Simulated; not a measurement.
# The band structure of MoGe₂N₄ monolayer in an electric field

MoGe₂N₄ monolayer, a = 2.997 Å in the plane. Computed with PBE (a plane-wave cutoff of 420 eV and 18 × 18 × 1 k-points). The field stands at right angles to the layer. Each panel has its zero at its own valence-band top.

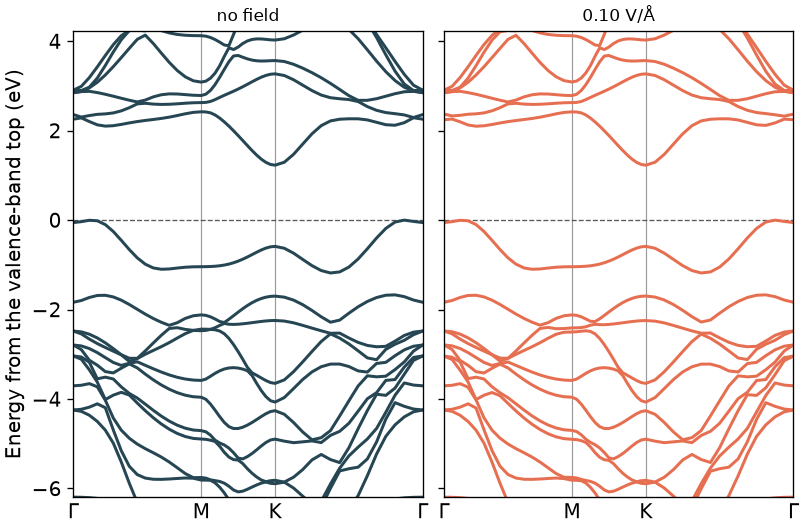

| field | gap on the path (eV) | smallest vertical gap (eV) | valence top | conduction bottom |
| --- | --- | --- | --- | --- |
| no field | 1.23 | 1.82 | between Γ and K (about 12 % of the way from Γ) | K |
| 0.10 V/Å | 1.23 | 1.82 | between Γ and K (about 12 % of the way from Γ) | K |

The gap on this path changes by less than 0.01 eV. Gaps from PBE tend to fall short of measured ones, often by a third or more. The run leaves out spin–orbit coupling, which splits some of these bands by up to a few tenths of an eV.

Measured cost of the runs behind these results (PBE-D3(BJ), Ge2MoN4, 7 atoms, k-mesh 18×18×1, cutoff 420 eV), all on 2 threads of Arm Neoverse V1, shared host:

| run | wall time |
| --- | --- |
| SCF, bands and DOS | 29 s |
| SCF and bands | 35 s |
